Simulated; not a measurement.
C2H6O2: single-point calculation

C2H6O2, SMILES OCCO, computed with HF/def2-TZVP, RHF.

A bond length was changed on purpose from its optimised value.

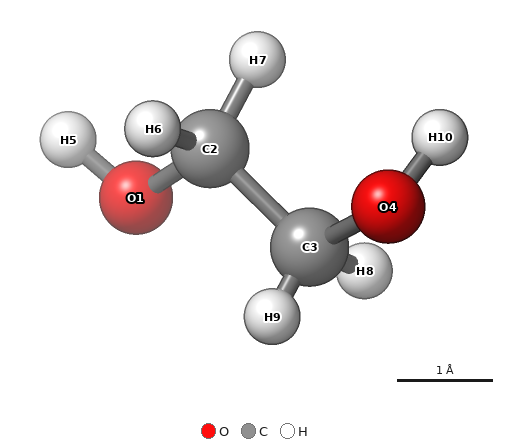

Fig. 1: The input geometry (ball-and-stick view, seen at a tilt; atoms are numbered from 1 in the order of the input). Bond lengths as drawn: C–C 1.51 Å, C–H 0.87 to 1.10 Å, C–O 1.41 Å and H–O 0.96 Å.

Input file:
```yaml
crystal:
  periodic: [false, false, false]
  atoms:
    - symbol: O
      position_ang: [-1.798830, 0.056340, -0.025251]
    - symbol: C
      position_ang: [-0.447630, 0.458340, -0.073551]
    - symbol: C
      position_ang: [0.358470, -0.547060, 0.721349]
    - symbol: O
      position_ang: [1.730570, -0.223060, 0.736249]
    - symbol: H
      position_ang: [-2.335530, 0.719840, -0.462751]
    - symbol: H
      position_ang: [-0.299830, 1.456340, 0.359049]
    - symbol: H
      position_ang: [-0.076630, 0.484140, -1.110351]
    - symbol: H
      position_ang: [0.177170, -1.554060, 0.324049]
    - symbol: H
      position_ang: [0.091100, -0.540900, 1.552900]
    - symbol: H
      position_ang: [2.082870, -0.347260, -0.148351]
basis:
  gaussian: {orbitals: def2-TZVP}
hamiltonian: {xc: hf}
```

Run on 1 thread of Arm Neoverse V1, 24 GiB of memory available, shared host.

Launched with:
```bash
dft run molecule.yaml --threads 1 --pin off --max-ram 2610MiB --events-out events.jsonl --progress --plain --runs-dir runs
```

Output:
```
Functional definition: HF
  name "HF"
  exchange = exact_x
  correlation = 0
1094 factors; their error is unknown
mean field evaluation 1: about -6227.6569 eV, gradient 4.0e1 eV
mean field evaluation 2: about -6230.2412 eV, gradient 2.1e1 eV
mean field evaluation 4: about -6230.9696 eV, gradient 8.9e-1 eV
mean field evaluation 8: about -6231.0468 eV, gradient 6.2e-1 eV
mean field -6231.04723890 eV, -228.9867624739 hartree, gradient 1.4e-5 eV, S^2 0.000000; 0 other end points of the search recorded, 0 dependent functions left out
reference -6231.04723890 eV, -228.9867624739 hartree; 17, 17 occupied and 143, 143 virtual orbitals, 1094 factors
Total energy: -6231.04723890 eV, -228.9867624739 hartree
```

Results in brief:

- outcome: converged
- total energy: −228.986762 hartree
- basis functions: 160
- SCF solution under orbital rotations: stable
- wall time: 1 s
- peak memory: 0.2 GiB
